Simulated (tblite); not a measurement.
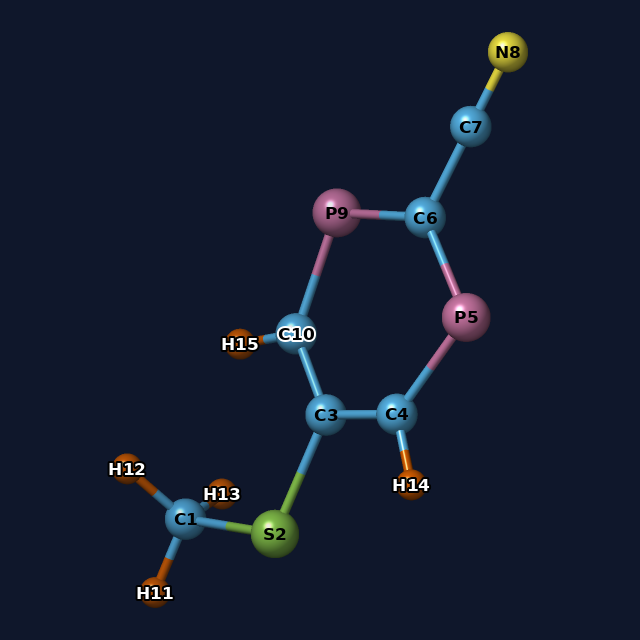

The computed structure is the end point of a GFN2-xTB optimisation. A GFN2-xTB frequency run at this geometry shows a minimum.

Estimate the angles C1–S2–C3, S2–C1–H12, S2–C3–C10, C3–C4–P5, C3–C4–H14, C3–C10–H15, C4–C3–C10, C4–P5–C6, P5–C4–H14, P5–C6–P9, C7–C6–P9, P9–C10–H15.

```json
{"angle": "C1–S2–C3", "degrees": "105.8"}
{"angle": "S2–C1–H12", "degrees": "110.3"}
{"angle": "S2–C3–C10", "degrees": "121.8"}
{"angle": "C3–C4–P5", "degrees": "129.5"}
{"angle": "C3–C4–H14", "degrees": "116.0"}
{"angle": "C3–C10–H15", "degrees": "118.4"}
{"angle": "C4–C3–C10", "degrees": "125.6"}
{"angle": "C4–P5–C6", "degrees": "102.6"}
{"angle": "P5–C4–H14", "degrees": "114.6"}
{"angle": "P5–C6–P9", "degrees": "130.3"}
{"angle": "C7–C6–P9", "degrees": "114.7"}
{"angle": "P9–C10–H15", "degrees": "112.9"}
```

Timing: the GFN2-xTB harmonic vibrations run behind this (15 atoms in its input) took 1.2 s of wall time on one thread of Arm Neoverse N1, with a peak memory of 0.18 GiB. The host was shared with other jobs, which can slow a run.
